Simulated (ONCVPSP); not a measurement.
Input of ONCVPSP 4.0.1:

```
# ATOM AND REFERENCE CONFIGURATION
# atsym  z   nc   nv     iexc    psfile
  Ce 58.00    8    6  -001012      upf
#
#   n    l    f
    1    0    2.00
    2    0    2.00
    2    1    6.00
    3    0    2.00
    3    1    6.00
    3    2   10.00
    4    0    2.00
    4    1    6.00
    4    2   10.00
    4    3    1.00
    5    0    2.00
    5    1    6.00
    5    2    1.00
    6    0    2.00
#
# PSEUDOPOTENTIAL AND OPTIMIZATION
# lmax
    3
#
#   l,   rc,      ep,       ncon, nbas, qcut
    0    2.55    0.00    4    8    4.20
    1    2.85    0.00    4    9    5.60
    2    1.15    0.00    4    9   16.10
    3    1.00    0.00    3    7   15.20
#
# LOCAL POTENTIAL
# lloc, lpopt,  rc(5),   dvloc0
    4    2    0.70    0.00
#
# VANDERBILT-KLEINMAN-BYLANDER PROJECTORs
# l, nproj, debl
    0    2    2.30
    1    2    2.60
    2    2    3.10
    3    2    1.30
#
# MODEL CORE CHARGE
# icmod, fcfact, rcfact
    3    4.00    1.20
#
# LOG DERIVATIVE ANALYSIS
# epsh1, epsh2, depsh
   -6.00    5.00    0.04
#
# OUTPUT GRID
# rlmax, drl
    6.00    0.01
#
# TEST CONFIGURATIONS
# ncnf
    4
# nvcnf
#   n    l    f
    6
    4    2   10.00
    4    3    1.00
    5    0    2.00
    5    1    6.00
    5    2    1.00
    6    0    1.00
#
    6
    4    2   10.00
    4    3    1.00
    5    0    2.00
    5    1    6.00
    5    2    1.00
    6    0    0.00
#
    6
    4    2   10.00
    4    3    1.00
    5    0    2.00
    5    1    6.00
    5    2    0.00
    6    0    0.00
#
    6
    4    2   10.00
    4    3    0.00
    5    0    2.00
    5    1    6.00
    5    2    0.00
    6    0    0.00
#
```

Run as:
```bash
oncvpsp.x < Ce.dat > Ce.out
```

Functional and relativity: LDA (Perdew-Wang 92), scalar-relativistic.

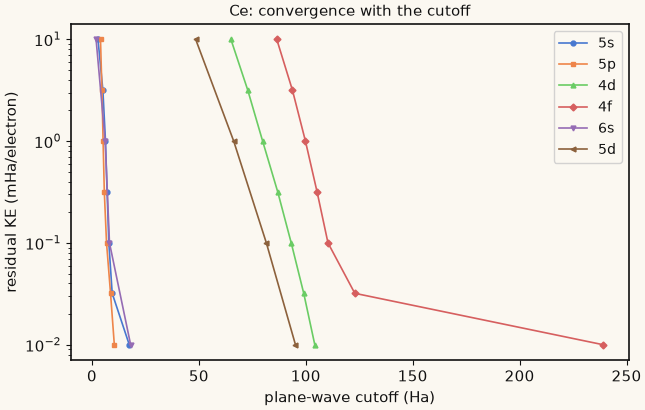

Residual kinetic energy of the pseudo-waves (the first of each channel, and further valence shells) beyond the plane-wave cutoff, as the generator prints it.

At which cutoff does each wave reach 1 mHa per electron?

Answer. 4f: 100 Ha; 4d: 80 Ha; 5d: 66 Ha; 5s: 6.3 Ha; 6s: 6.2 Ha; 5p: 5.2 Ha.

Which wave is the hardest at 1 mHa per electron, and which settings govern it?

Answer. 4f, with rc = 1.00 bohr and qcut = 15.2 1/bohr. The optimisation minimises, but can't always remove, the kinetic energy above qcut²/2 = 115.5 Ha, and a larger rc would as a rule soften the wave at some cost in transferability.

Which cutoffs does the potential need for its occupied states?

Answer. 100 Ha for 1 mHa and 110 Ha for 0.1 mHa per electron. The first is set by 4f.

The potential isn't sound: its ghost test gives GHOST(-) flagged for s at -238.7 eV, p at -52.2 eV; no localised positive-energy state flagged.

Run time: the ONCVPSP run behind this needed 6.7 s (wall time) on one thread (processor not recorded).
